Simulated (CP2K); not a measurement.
**GaSiH3S (SMILES [SiH2]1[S][GaH]1) at GFN2-xTB**

Aim: the energy difference between two shapes of GaSiH3S at GFN2-xTB, from 2 runs. 

The results are computed with CP2K 2026.2.

## Step 1: The molecule

GaSiH3S has 6 atoms, charge 0, and is taken as a singlet. As SMILES, `[SiH2]1[S][GaH]1`. The shape comes from a force field and isn't a relaxed structure.

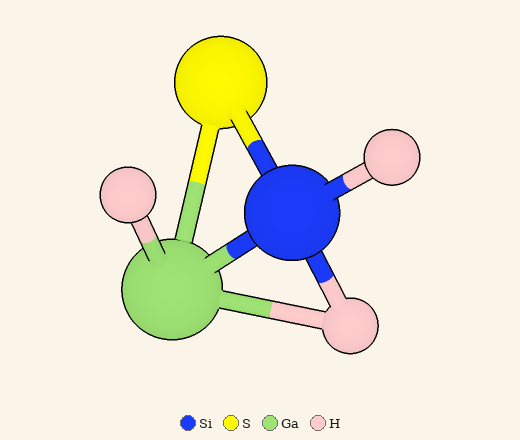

The structure, seen from a chosen angle (silicon blue, sulfur yellow, gallium green, hydrogen pink).

## Step 2: The energy at GFN2-xTB

Contents of molecule.xyz:

```xyz
6

Si    -0.436400    -0.021300    -0.185600
S      1.220500    -1.270400    -0.057700
Ga     0.908000     0.898600     0.546300
H     -1.529900    -0.698700    -0.811300
H     -0.149100     1.182600    -1.046500
H      0.029000    -0.154900     1.508700
```

Contents of mol.inp:

```
&GLOBAL
 PROJECT_NAME mol
 RUN_TYPE ENERGY
 PRINT_LEVEL MEDIUM
&END

&FORCE_EVAL
 METHOD Quickstep
 &DFT
  # Quickstep
  &QS
   METHOD XTB
   EPS_DEFAULT 1.0E-10
   &XTB
    GFN_TYPE TBLITE
    &TBLITE
     METHOD GFN2
    &END
    CHECK_ATOMIC_CHARGES F
   &END
  &END
  # no periodic images
  &POISSON
   PERIODIC NONE
   POISSON_SOLVER ANALYTIC
  &END
  # SCF settings
  &SCF
   SCF_GUESS ATOMIC
   EPS_SCF 1.0E-07
   MAX_SCF 150
   ADDED_MOS 2
   &DIAGONALIZATION
    ALGORITHM STANDARD
   &END
   &MIXING
    METHOD DIRECT_P_MIXING
    ALPHA 0.4
   &END
   &SMEAR ON
    METHOD FERMI_DIRAC
    ELECTRONIC_TEMPERATURE [K] 300
   &END
  &END
  # extra output
  &PRINT
   &MOMENTS
    PERIODIC F
    REFERENCE COM
    MAX_MOMENT 1
   &END
   &MO ON
    ENERGIES T
    OCCUPATION_NUMBERS T
    NDIGITS 6
    &EACH
     QS_SCF 0
    &END
    ADD_LAST NUMERIC
   &END
   &HIRSHFELD OFF
   &END
  &END
 &END
 # atoms, cell and kinds
 &SUBSYS
  # box in angstrom
  &CELL
   ABC 12.8 12.5 12.6
   PERIODIC NONE
  &END
  &TOPOLOGY
   COORD_FILE_NAME molecule.xyz
   COORD_FILE_FORMAT XYZ
   &CENTER_COORDINATES
   &END
  &END
 &END
&END
```

Run with:

```console
$ OMP_NUM_THREADS=1 cp2k.psmp -i mol.inp -o mol.out
```

The program printed:

```text
CP2K| version string:                                       CP2K version 2026.2
[...]
 GLOBAL| Method name                                                        CP2K
[...]
 GLOBAL| Run type                                                         ENERGY
[...]
                             - Atoms:                                          6
[...]
                             - Spherical basis functions:                     30
[...]
 Number of electrons:                                                         16
[...]
  *** SCF run converged in    24 steps ***
[...]
  Fermi energy:                                                -0.33464810057913
[...]
 TB_DIPOLE| Moment [Debye]         -3.57403434       2.60083919       0.15797604
 TB_DIPOLE| Derivative [a.u.]       0.00000000       0.00000000       0.00000000
[...]
 ENERGY| Total FORCE_EVAL ( QS ) energy [hartree]             -7.311569613358962
[...]
```

Wall time 0.44 s (1 thread of Arm Neoverse N1, shared host); peak memory 0.14 GiB.

## Step 3: The distorted shape at the same level

Contents of molecule.xyz:

```xyz
6

Si    -0.419971    -0.047860    -0.206000
S      1.248784    -1.265700    -0.046517
Ga     0.910304     0.914795     0.502948
H     -1.535589    -0.745489    -0.825442
H     -0.133059     1.191309    -1.029217
H      0.027223    -0.151962     1.524160
```

Contents of calc.inp:

```
&GLOBAL
    PROJECT calc
    RUN_TYPE ENERGY
    PRINT_LEVEL MEDIUM
&END GLOBAL
&FORCE_EVAL
    METHOD Quickstep
    &DFT
        CHARGE 0
        MULTIPLICITY 1
        ! Quickstep
        &QS
            METHOD XTB
            EPS_DEFAULT 1.0E-10
            &XTB
                GFN_TYPE TBLITE
                &TBLITE
                    METHOD GFN2
                &END TBLITE
                CHECK_ATOMIC_CHARGES F
            &END XTB
        &END QS
        ! isolated system
        &POISSON
            PERIODIC NONE
            POISSON_SOLVER ANALYTIC
        &END POISSON
        &SCF
            SCF_GUESS ATOMIC
            EPS_SCF 1.0E-07
            MAX_SCF 150
            ADDED_MOS 2
            &DIAGONALIZATION
                ALGORITHM STANDARD
            &END DIAGONALIZATION
            &MIXING
                METHOD DIRECT_P_MIXING
                ALPHA 0.4
            &END MIXING
            &SMEAR ON
                METHOD FERMI_DIRAC
                ELECTRONIC_TEMPERATURE [K] 300
            &END SMEAR
        &END SCF
        &PRINT
            &MOMENTS
                PERIODIC F
                REFERENCE COM
                MAX_MOMENT 1
            &END MOMENTS
            &MO ON
                ENERGIES T
                OCCUPATION_NUMBERS T
                NDIGITS 6
                &EACH
                    QS_SCF 0
                &END EACH
                ADD_LAST NUMERIC
            &END MO
            &HIRSHFELD OFF
            &END HIRSHFELD
        &END PRINT
    &END DFT
    &SUBSYS
        &CELL
            ABC [angstrom] 12.8 12.5 12.6
            PERIODIC NONE
        &END CELL
        &TOPOLOGY
            COORD_FILE_NAME molecule.xyz
            COORD_FILE_FORMAT XYZ
            &CENTER_COORDINATES
            &END CENTER_COORDINATES
        &END TOPOLOGY
    &END SUBSYS
&END FORCE_EVAL
```

Run with:

```console
$ OMP_NUM_THREADS=1 cp2k.psmp -i calc.inp -o calc.out
```

The program printed:

```text
CP2K| version string:                                       CP2K version 2026.2
[...]
 GLOBAL| Method name                                                        CP2K
[...]
 GLOBAL| Run type                                                         ENERGY
[...]
                             - Atoms:                                          6
[...]
                             - Spherical basis functions:                     30
[...]
 Number of electrons:                                                         16
[...]
  *** SCF run converged in    24 steps ***
[...]
  Fermi energy:                                                -0.33407428163386
[...]
 TB_DIPOLE| Moment [Debye]         -3.59600933       2.55743657      -0.05088234
 TB_DIPOLE| Derivative [a.u.]       0.00000000       0.00000000       0.00000000
[...]
 ENERGY| Total FORCE_EVAL ( QS ) energy [hartree]             -7.317091865197360
[...]
```

Wall time 0.44 s (1 thread of Arm Neoverse N1, shared host); peak memory 0.14 GiB.

## Step 4: Results

Level: GFN2-xTB.

| quantity | value |
| --- | --- |
| first shape: total energy | -7.31157 Eh |
| first shape: dipole moment (from atomic charges alone) | 4.42 D |
| first shape: HOMO energy | -9.68 eV |
| first shape: LUMO energy | -8.53 eV |
| first shape: HOMO–LUMO gap | 1.14 eV |
| distorted shape: total energy | -7.31709 Eh |
| distorted shape: dipole moment (from atomic charges alone) | 4.41 D |
| distorted shape: HOMO energy | -9.69 eV |
| distorted shape: LUMO energy | -8.49 eV |
| distorted shape: HOMO–LUMO gap | 1.20 eV |
| energy change with the atoms displaced | -0.150 eV |

What this shows: With the atoms displaced the energy falls by 0.15 eV (14.5 kJ/mol). The first shape isn't relaxed at this level, so the change isn't measured from a minimum. Mulliken charges (first shape) run from -0.46 on S2 to +0.51 on Si1. Mulliken charges (distorted shape) run from -0.46 on S2 to +0.52 on Si1.
